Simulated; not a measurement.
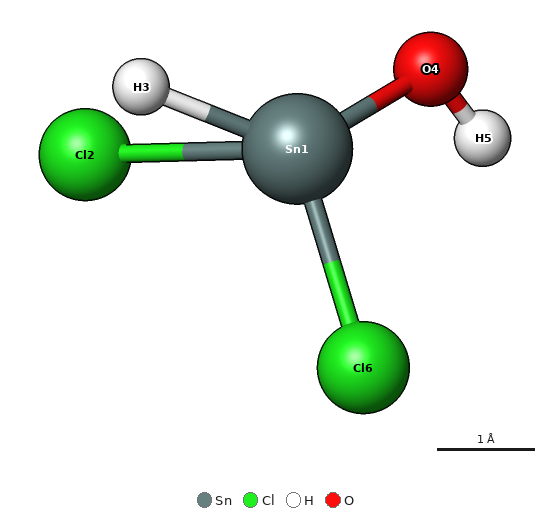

*The structure as given in the input (ball-and-stick view, seen at a tilt; atoms are numbered from 1 in the order of the input). Sticks mark near contacts.*

## SnH2Cl2O: molecular dynamics (part 1 of 4)

- system: SnH2Cl2O
- method: RKS PBE/def2-SVP

It belongs to a series of runs on one base structure; here: dynamics from the highest image of the converged band. Figures and captions count atoms from 1; the log counts them from 0 in places.

What the program printed:
```
Engine: dft, aarch64-unknown-linux-gnu
Functional definition: PBE
  parameter kappa = 0.804
  parameter beta = 0.06672455060314922
  exchange = pbe_x(kappa = kappa, mu = beta*pi^2/3)
  correlation = pbe_c(beta = beta)
940 factors; their error is unknown
mean field evaluation 1: about -32928.3307 eV, gradient 6.0e1 eV
mean field evaluation 2: about -32800.7883 eV, gradient 1.9e2 eV
mean field evaluation 4: about -32932.4408 eV, gradient 2.8e1 eV
mean field evaluation 8: about -32935.3687 eV, gradient 3.3e-1 eV
mean field evaluation 16: about -32935.3371 eV, gradient 1.1e-4 eV
mean field -32935.33705308 eV, -1210.3513123275 hartree, gradient 1.4e-5 eV, S^2 0.000000; 0 other end points of the search recorded, 0 dependent functions left out
the calculation of the forces begins
reference -32935.33708843 eV, -1210.3513136267 hartree; 33, 33 occupied and 53, 53 virtual orbitals, 940 factors
md step     0: t =     0.00 fs  T =   100.0 K  F+E_penalty+E_count = -32935.33705308 eV  E_kin = 0.051704 eV  conserved = -32935.28534908 eV  (28 SCF iters)
these checks for a lower state are left out or cut short: starts, cluster_reference, orbital_swaps, neighbouring_geometries, increment
940 factors; their error is unknown
mean field -32935.33654385 eV, -1210.3512936134 hartree, gradient 1.3e-5 eV, S^2 0.000000; 0 other end points of the search recorded, 0 dependent functions left out
the calculation of the forces begins
reference -32935.33657918 eV, -1210.3512949118 hartree; 33, 33 occupied and 53, 53 virtual orbitals, 940 factors
md step     1: t =     0.50 fs  T =    99.0 K  F+E_penalty+E_count = -32935.33654385 eV  E_kin = 0.051206 eV  conserved = -32935.28533780 eV  (30 SCF iters)
[... from here on the SCF iterations and repeated set-up lines of each step are left out, up to the last step ...]
md step     2: t =     1.00 fs  T =    96.7 K  F+E_penalty+E_count = -32935.33529917 eV  E_kin = 0.049992 eV  conserved = -32935.28530751 eV  (30 SCF iters)
md step     3: t =     1.50 fs  T =    93.8 K  F+E_penalty+E_count = -32935.33378768 eV  E_kin = 0.048515 eV  conserved = -32935.28527223 eV  (30 SCF iters)
md step     4: t =     2.00 fs  T =    91.5 K  F+E_penalty+E_count = -32935.33255314 eV  E_kin = 0.047304 eV  conserved = -32935.28524951 eV  (24 SCF iters)
md step     5: t =     2.50 fs  T =    90.3 K  F+E_penalty+E_count = -32935.33194537 eV  E_kin = 0.046695 eV  conserved = -32935.28525077 eV  (24 SCF iters)
md step     6: t =     3.00 fs  T =    90.3 K  F+E_penalty+E_count = -32935.33194626 eV  E_kin = 0.046672 eV  conserved = -32935.28527448 eV  (24 SCF iters)
md step     7: t =     3.50 fs  T =    90.7 K  F+E_penalty+E_count = -32935.33219268 eV  E_kin = 0.046885 eV  conserved = -32935.28530719 eV  (30 SCF iters)
md step     8: t =     4.00 fs  T =    90.6 K  F+E_penalty+E_count = -32935.33218043 eV  E_kin = 0.046849 eV  conserved = -32935.28533166 eV  (30 SCF iters)
md step     9: t =     4.50 fs  T =    89.3 K  F+E_penalty+E_count = -32935.33152886 eV  E_kin = 0.046193 eV  conserved = -32935.28533628 eV  (30 SCF iters)
md step    10: t =     5.00 fs  T =    86.7 K  F+E_penalty+E_count = -32935.33016320 eV  E_kin = 0.044844 eV  conserved = -32935.28531960 eV  (30 SCF iters)
md step    11: t =     5.50 fs  T =    83.3 K  F+E_penalty+E_count = -32935.32833805 eV  E_kin = 0.043048 eV  conserved = -32935.28529004 eV  (24 SCF iters)
md step    12: t =     6.00 fs  T =    79.8 K  F+E_penalty+E_count = -32935.32651139 eV  E_kin = 0.041251 eV  conserved = -32935.28526043 eV  (24 SCF iters)
md step    13: t =     6.50 fs  T =    77.2 K  F+E_penalty+E_count = -32935.32514455 eV  E_kin = 0.039902 eV  conserved = -32935.28524271 eV  (24 SCF iters)
md step    14: t =     7.00 fs  T =    76.0 K  F+E_penalty+E_count = -32935.32451440 eV  E_kin = 0.039271 eV  conserved = -32935.28524367 eV  (24 SCF iters)
md step    15: t =     7.50 fs  T =    76.1 K  F+E_penalty+E_count = -32935.32460596 eV  E_kin = 0.039343 eV  conserved = -32935.28526286 eV  (25 SCF iters)
md step    16: t =     8.00 fs  T =    77.0 K  F+E_penalty+E_count = -32935.32511942 eV  E_kin = 0.039827 eV  conserved = -32935.28529278 eV  (25 SCF iters)
md step    17: t =     8.50 fs  T =    77.9 K  F+E_penalty+E_count = -32935.32558964 eV  E_kin = 0.040269 eV  conserved = -32935.28532111 eV  (25 SCF iters)
md step    18: t =     9.00 fs  T =    77.8 K  F+E_penalty+E_count = -32935.32558013 eV  E_kin = 0.040245 eV  conserved = -32935.28533511 eV  (30 SCF iters)
md step    19: t =     9.50 fs  T =    76.5 K  F+E_penalty+E_count = -32935.32488102 eV  E_kin = 0.039554 eV  conserved = -32935.28532722 eV  (30 SCF iters)
md step    20: t =    10.00 fs  T =    74.1 K  F+E_penalty+E_count = -32935.32362308 eV  E_kin = 0.038323 eV  conserved = -32935.28529970 eV  (29 SCF iters)
md step    21: t =    10.50 fs  T =    71.5 K  F+E_penalty+E_count = -32935.32223863 eV  E_kin = 0.036974 eV  conserved = -32935.28526510 eV  (25 SCF iters)
md step    22: t =    11.00 fs  T =    69.7 K  F+E_penalty+E_count = -32935.32126521 eV  E_kin = 0.036024 eV  conserved = -32935.28524082 eV  (24 SCF iters)
md step    23: t =    11.50 fs  T =    69.3 K  F+E_penalty+E_count = -32935.32107802 eV  E_kin = 0.035838 eV  conserved = -32935.28523966 eV  (24 SCF iters)
md step    24: t =    12.00 fs  T =    70.5 K  F+E_penalty+E_count = -32935.32169498 eV  E_kin = 0.036433 eV  conserved = -32935.28526213 eV  (24 SCF iters)
md step    25: t =    12.50 fs  T =    72.5 K  F+E_penalty+E_count = -32935.32276887 eV  E_kin = 0.037473 eV  conserved = -32935.28529618 eV  (24 SCF iters)
md step    26: t =    13.00 fs  T =    74.4 K  F+E_penalty+E_count = -32935.32377155 eV  E_kin = 0.038447 eV  conserved = -32935.28532430 eV  (30 SCF iters)
md step    27: t =    13.50 fs  T =    75.3 K  F+E_penalty+E_count = -32935.32426290 eV  E_kin = 0.038930 eV  conserved = -32935.28533316 eV  (30 SCF iters)
md step    28: t =    14.00 fs  T =    75.0 K  F+E_penalty+E_count = -32935.32409843 eV  E_kin = 0.038779 eV  conserved = -32935.28531962 eV  (30 SCF iters)
md step    29: t =    14.50 fs  T =    73.9 K  F+E_penalty+E_count = -32935.32348210 eV  E_kin = 0.038191 eV  conserved = -32935.28529067 eV  (30 SCF iters)
md step    30: t =    15.00 fs  T =    72.7 K  F+E_penalty+E_count = -32935.32286094 eV  E_kin = 0.037602 eV  conserved = -32935.28525902 eV  (24 SCF iters)
md step    31: t =    15.50 fs  T =    72.5 K  F+E_penalty+E_count = -32935.32272798 eV  E_kin = 0.037491 eV  conserved = -32935.28523733 eV  (24 SCF iters)
md step    32: t =    16.00 fs  T =    73.9 K  F+E_penalty+E_count = -32935.32342251 eV  E_kin = 0.038189 eV  conserved = -32935.28523370 eV  (25 SCF iters)
md step    33: t =    16.50 fs  T =    76.9 K  F+E_penalty+E_count = -32935.32500181 eV  E_kin = 0.039753 eV  conserved = -32935.28524907 eV  (25 SCF iters)
md step    34: t =    17.00 fs  T =    81.1 K  F+E_penalty+E_count = -32935.32722624 eV  E_kin = 0.041949 eV  conserved = -32935.28527690 eV  (29 SCF iters)
md step    35: t =    17.50 fs  T =    85.8 K  F+E_penalty+E_count = -32935.32966283 eV  E_kin = 0.044358 eV  conserved = -32935.28530509 eV  (29 SCF iters)
md step    36: t =    18.00 fs  T =    90.0 K  F+E_penalty+E_count = -32935.33187570 eV  E_kin = 0.046555 eV  conserved = -32935.28532033 eV  (29 SCF iters)
md step    37: t =    18.50 fs  T =    93.5 K  F+E_penalty+E_count = -32935.33363499 eV  E_kin = 0.048322 eV  conserved = -32935.28531347 eV  (29 SCF iters)
md step    38: t =    19.00 fs  T =    96.3 K  F+E_penalty+E_count = -32935.33505554 eV  E_kin = 0.049771 eV  conserved = -32935.28528491 eV  (29 SCF iters)
md step    39: t =    19.50 fs  T =    99.3 K  F+E_penalty+E_count = -32935.33658633 eV  E_kin = 0.051340 eV  conserved = -32935.28524605 eV  (29 SCF iters)
md step    40: t =    20.00 fs  T =   103.7 K  F+E_penalty+E_count = -32935.33883253 eV  E_kin = 0.053618 eV  conserved = -32935.28521445 eV  (29 SCF iters)
md step    41: t =    20.50 fs  T =   110.4 K  F+E_penalty+E_count = -32935.34228595 eV  E_kin = 0.057082 eV  conserved = -32935.28520440 eV  (29 SCF iters)
md step    42: t =    21.00 fs  T =   119.7 K  F+E_penalty+E_count = -32935.34710773 eV  E_kin = 0.061890 eV  conserved = -32935.28521823 eV  (29 SCF iters)
md step    43: t =    21.50 fs  T =   131.2 K  F+E_penalty+E_count = -32935.35309257 eV  E_kin = 0.067848 eV  conserved = -32935.28524491 eV  (29 SCF iters)
md step    44: t =    22.00 fs  T =   144.2 K  F+E_penalty+E_count = -32935.35983658 eV  E_kin = 0.074570 eV  conserved = -32935.28526671 eV  (29 SCF iters)
md step    45: t =    22.50 fs  T =   158.1 K  F+E_penalty+E_count = -32935.36700946 eV  E_kin = 0.081740 eV  conserved = -32935.28526910 eV  (27 SCF iters)
md step    46: t =    23.00 fs  T =   172.8 K  F+E_penalty+E_count = -32935.37457956 eV  E_kin = 0.089332 eV  conserved = -32935.28524777 eV  (27 SCF iters)
md step    47: t =    23.50 fs  T =   188.9 K  F+E_penalty+E_count = -32935.38288499 eV  E_kin = 0.097676 eV  conserved = -32935.28520914 eV  (27 SCF iters)
md step    48: t =    24.00 fs  T =   207.7 K  F+E_penalty+E_count = -32935.39253750 eV  E_kin = 0.107371 eV  conserved = -32935.28516602 eV  (27 SCF iters)
md step    49: t =    24.50 fs  T =   230.3 K  F+E_penalty+E_count = -32935.40422386 eV  E_kin = 0.119092 eV  conserved = -32935.28513206 eV  (27 SCF iters)
md step    50: t =    25.00 fs  T =   258.0 K  F+E_penalty+E_count = -32935.41849509 eV  E_kin = 0.133379 eV  conserved = -32935.28511584 eV  (27 SCF iters)
md step    51: t =    25.50 fs  T =   291.1 K  F+E_penalty+E_count = -32935.43562689 eV  E_kin = 0.150508 eV  conserved = -32935.28511919 eV  (27 SCF iters)
md step    52: t =    26.00 fs  T =   329.7 K  F+E_penalty+E_count = -32935.45559321 eV  E_kin = 0.170457 eV  conserved = -32935.28513603 eV  (27 SCF iters)
md step    53: t =    26.50 fs  T =   373.3 K  F+E_penalty+E_count = -32935.47816367 eV  E_kin = 0.193009 eV  conserved = -32935.28515451 eV  (27 SCF iters)
md step    54: t =    27.00 fs  T =   421.5 K  F+E_penalty+E_count = -32935.50309072 eV  E_kin = 0.217929 eV  conserved = -32935.28516135 eV  (27 SCF iters)
md step    55: t =    27.50 fs  T =   474.2 K  F+E_penalty+E_count = -32935.53031710 eV  E_kin = 0.245169 eV  conserved = -32935.28514782 eV  (27 SCF iters)
md step    56: t =    28.00 fs  T =   531.9 K  F+E_penalty+E_count = -32935.56010950 eV  E_kin = 0.274994 eV  conserved = -32935.28511515 eV  (27 SCF iters)
md step    57: t =    28.50 fs  T =   595.6 K  F+E_penalty+E_count = -32935.59303587 eV  E_kin = 0.307960 eV  conserved = -32935.28507616 eV  (27 SCF iters)
md step    58: t =    29.00 fs  T =   666.7 K  F+E_penalty+E_count = -32935.62976667 eV  E_kin = 0.344716 eV  conserved = -32935.28505025 eV  (26 SCF iters)
md step    59: t =    29.50 fs  T =   746.0 K  F+E_penalty+E_count = -32935.67077814 eV  E_kin = 0.385725 eV  conserved = -32935.28505356 eV  (26 SCF iters)
md step    60: t =    30.00 fs  T =   833.6 K  F+E_penalty+E_count = -32935.71610827 eV  E_kin = 0.431018 eV  conserved = -32935.28508994 eV  (29 SCF iters)
md step    61: t =    30.50 fs  T =   928.7 K  F+E_penalty+E_count = -32935.76529934 eV  E_kin = 0.480150 eV  conserved = -32935.28514957 eV  (29 SCF iters)
md step    62: t =    31.00 fs  T =  1029.6 K  F+E_penalty+E_count = -32935.81755015 eV  E_kin = 0.532334 eV  conserved = -32935.28521570 eV  (29 SCF iters)
md step    63: t =    31.50 fs  T =  1134.7 K  F+E_penalty+E_count = -32935.87197620 eV  E_kin = 0.586702 eV  conserved = -32935.28527453 eV  (28 SCF iters)
md step    64: t =    32.00 fs  T =  1242.7 K  F+E_penalty+E_count = -32935.92782686 eV  E_kin = 0.642505 eV  conserved = -32935.28532176 eV  (28 SCF iters)
md step    65: t =    32.50 fs  T =  1352.3 K  F+E_penalty+E_count = -32935.98455786 eV  E_kin = 0.699195 eV  conserved = -32935.28536263 eV  (28 SCF iters)
md step    66: t =    33.00 fs  T =  1462.8 K  F+E_penalty+E_count = -32936.04175030 eV  E_kin = 0.756342 eV  conserved = -32935.28540805 eV  (28 SCF iters)
md step    67: t =    33.50 fs  T =  1573.3 K  F+E_penalty+E_count = -32936.09893789 eV  E_kin = 0.813469 eV  conserved = -32935.28546882 eV  (28 SCF iters)
md step    68: t =    34.00 fs  T =  1682.4 K  F+E_penalty+E_count = -32936.15543455 eV  E_kin = 0.869884 eV  conserved = -32935.28555018 eV  (28 SCF iters)
md step    69: t =    34.50 fs  T =  1788.3 K  F+E_penalty+E_count = -32936.21024605 eV  E_kin = 0.924597 eV  conserved = -32935.28564910 eV  (28 SCF iters)
md step    70: t =    35.00 fs  T =  1888.4 K  F+E_penalty+E_count = -32936.26210849 eV  E_kin = 0.976354 eV  conserved = -32935.28575496 eV  (28 SCF iters)
md step    71: t =    35.50 fs  T =  1980.1 K  F+E_penalty+E_count = -32936.30964867 eV  E_kin = 1.023797 eV  conserved = -32935.28585198 eV  (27 SCF iters)
md step    72: t =    36.00 fs  T =  2061.2 K  F+E_penalty+E_count = -32936.35162668 eV  E_kin = 1.065703 eV  conserved = -32935.28592369 eV  (27 SCF iters)
md step    73: t =    36.50 fs  T =  2129.9 K  F+E_penalty+E_count = -32936.38718746 eV  E_kin = 1.101228 eV  conserved = -32935.28595941 eV  (27 SCF iters)
md step    74: t =    37.00 fs  T =  2185.6 K  F+E_penalty+E_count = -32936.41602456 eV  E_kin = 1.130067 eV  conserved = -32935.28595797 eV  (27 SCF iters)
md step    75: t =    37.50 fs  T =  2228.9 K  F+E_penalty+E_count = -32936.43838263 eV  E_kin = 1.152451 eV  conserved = -32935.28593181 eV  (27 SCF iters)
md step    76: t =    38.00 fs  T =  2260.9 K  F+E_penalty+E_count = -32936.45487090 eV  E_kin = 1.168972 eV  conserved = -32935.28589938 eV  (27 SCF iters)
md step    77: t =    38.50 fs  T =  2282.8 K  F+E_penalty+E_count = -32936.46617142 eV  E_kin = 1.180294 eV  conserved = -32935.28587781 eV  (27 SCF iters)
md step    78: t =    39.00 fs  T =  2295.6 K  F+E_penalty+E_count = -32936.47278225 eV  E_kin = 1.186910 eV  conserved = -32935.28587206 eV  (27 SCF iters)
md step    79: t =    39.50 fs  T =  2299.7 K  F+E_penalty+E_count = -32936.47493719 eV  E_kin = 1.189063 eV  conserved = -32935.28587452 eV  (27 SCF iters)
md step    80: t =    40.00 fs  T =  2295.5 K  F+E_penalty+E_count = -32936.47272220 eV  E_kin = 1.186852 eV  conserved = -32935.28587064 eV  (27 SCF iters)
md step    81: t =    40.50 fs  T =  2283.1 K  F+E_penalty+E_count = -32936.46629929 eV  E_kin = 1.180451 eV  conserved = -32935.28584791 eV  (27 SCF iters)
md step    82: t =    41.00 fs  T =  2263.5 K  F+E_penalty+E_count = -32936.45609750 eV  E_kin = 1.170294 eV  conserved = -32935.28580314 eV  (26 SCF iters)
md step    83: t =    41.50 fs  T =  2238.0 K  F+E_penalty+E_count = -32936.44286479 eV  E_kin = 1.157121 eV  conserved = -32935.28574393 eV  (27 SCF iters)
md step    84: t =    42.00 fs  T =  2208.5 K  F+E_penalty+E_count = -32936.42755770 eV  E_kin = 1.141874 eV  conserved = -32935.28568414 eV  (27 SCF iters)
md step    85: t =    42.50 fs  T =  2176.8 K  F+E_penalty+E_count = -32936.41113008 eV  E_kin = 1.125493 eV  conserved = -32935.28563732 eV  (28 SCF iters)
md step    86: t =    43.00 fs  T =  2144.3 K  F+E_penalty+E_count = -32936.39432146 eV  E_kin = 1.108710 eV  conserved = -32935.28561163 eV  (27 SCF iters)
md step    87: t =    43.50 fs  T =  2111.8 K  F+E_penalty+E_count = -32936.37751841 eV  E_kin = 1.091908 eV  conserved = -32935.28561029 eV  (27 SCF iters)
md step    88: t =    44.00 fs  T =  2079.3 K  F+E_penalty+E_count = -32936.36071031 eV  E_kin = 1.075081 eV  conserved = -32935.28562887 eV  (26 SCF iters)
md step    89: t =    44.50 fs  T =  2046.1 K  F+E_penalty+E_count = -32936.34356709 eV  E_kin = 1.057912 eV  conserved = -32935.28565495 eV  (29 SCF iters)
md step    90: t =    45.00 fs  T =  2011.4 K  F+E_penalty+E_count = -32936.32562668 eV  E_kin = 1.039951 eV  conserved = -32935.28567537 eV  (29 SCF iters)
md step    91: t =    45.50 fs  T =  1974.4 K  F+E_penalty+E_count = -32936.30650221 eV  E_kin = 1.020821 eV  conserved = -32935.28568117 eV  (29 SCF iters)
md step    92: t =    46.00 fs  T =  1934.8 K  F+E_penalty+E_count = -32936.28602752 eV  E_kin = 1.000358 eV  conserved = -32935.28566977 eV  (27 SCF iters)
md step    93: t =    46.50 fs  T =  1892.8 K  F+E_penalty+E_count = -32936.26428679 eV  E_kin = 0.978637 eV  conserved = -32935.28564980 eV  (27 SCF iters)
md step    94: t =    47.00 fs  T =  1848.7 K  F+E_penalty+E_count = -32936.24147803 eV  E_kin = 0.955841 eV  conserved = -32935.28563747 eV  (27 SCF iters)
md step    95: t =    47.50 fs  T =  1802.6 K  F+E_penalty+E_count = -32936.21766235 eV  E_kin = 0.932015 eV  conserved = -32935.28564733 eV  (27 SCF iters)
md step    96: t =    48.00 fs  T =  1754.0 K  F+E_penalty+E_count = -32936.19254805 eV  E_kin = 0.906866 eV  conserved = -32935.28568243 eV  (28 SCF iters)
md step    97: t =    48.50 fs  T =  1701.4 K  F+E_penalty+E_count = -32936.16544695 eV  E_kin = 0.879715 eV  conserved = -32935.28573169 eV  (28 SCF iters)
md step    98: t =    49.00 fs  T =  1643.3 K  F+E_penalty+E_count = -32936.13544117 eV  E_kin = 0.849665 eV  conserved = -32935.28577614 eV  (28 SCF iters)
md step    99: t =    49.50 fs  T =  1578.0 K  F+E_penalty+E_count = -32936.10168178 eV  E_kin = 0.815886 eV  conserved = -32935.28579617 eV  (28 SCF iters)
md step   100: t =    50.00 fs  T =  1504.5 K  F+E_penalty+E_count = -32936.06368556 eV  E_kin = 0.777903 eV  conserved = -32935.28578254 eV  (28 SCF iters)
md step   101: t =    50.50 fs  T =  1423.0 K  F+E_penalty+E_count = -32936.02149421 eV  E_kin = 0.735758 eV  conserved = -32935.28573657 eV  (28 SCF iters)
md step   102: t =    51.00 fs  T =  1334.5 K  F+E_penalty+E_count = -32935.97566258 eV  E_kin = 0.689995 eV  conserved = -32935.28566737 eV  (27 SCF iters)
md step   103: t =    51.50 fs  T =  1240.8 K  F+E_penalty+E_count = -32935.92711796 eV  E_kin = 0.641531 eV  conserved = -32935.28558728 eV  (27 SCF iters)
md step   104: t =    52.00 fs  T =  1143.9 K  F+E_penalty+E_count = -32935.87696820 eV  E_kin = 0.591461 eV  conserved = -32935.28550729 eV  (27 SCF iters)
md step   105: t =    52.50 fs  T =  1046.1 K  F+E_penalty+E_count = -32935.82633030 eV  E_kin = 0.540896 eV  conserved = -32935.28543401 eV  (27 SCF iters)
md step   106: t =    53.00 fs  T =   949.4 K  F+E_penalty+E_count = -32935.77622832 eV  E_kin = 0.490860 eV  conserved = -32935.28536867 eV  (28 SCF iters)
md step   107: t =    53.50 fs  T =   855.4 K  F+E_penalty+E_count = -32935.72757845 eV  E_kin = 0.442271 eV  conserved = -32935.28530763 eV  (27 SCF iters)
md step   108: t =    54.00 fs  T =   765.9 K  F+E_penalty+E_count = -32935.68124886 eV  E_kin = 0.396004 eV  conserved = -32935.28524515 eV  (28 SCF iters)
md step   109: t =    54.50 fs  T =   682.7 K  F+E_penalty+E_count = -32935.63815014 eV  E_kin = 0.352973 eV  conserved = -32935.28517750 eV  (28 SCF iters)
md step   110: t =    55.00 fs  T =   607.7 K  F+E_penalty+E_count = -32935.59928907 eV  E_kin = 0.314181 eV  conserved = -32935.28510766 eV  (29 SCF iters)
md step   111: t =    55.50 fs  T =   542.8 K  F+E_penalty+E_count = -32935.56571790 eV  E_kin = 0.280671 eV  conserved = -32935.28504691 eV  (29 SCF iters)
md step   112: t =    56.00 fs  T =   490.0 K  F+E_penalty+E_count = -32935.53835515 eV  E_kin = 0.253344 eV  conserved = -32935.28501158 eV  (29 SCF iters)
```

Timing: the PBE/def2-SVP dynamics run behind this (6 atoms in its input) took 5 min of wall time on 2 threads of Arm Neoverse V1, with a peak memory of 0.12 GiB. Launch command: `dft run input.yaml --threads 2 --pin off --max-ram 3072MiB --backend cpu --events-out ev --progress --plain --runs-dir out`. The host was shared, so the time is rough. The program was a development build.
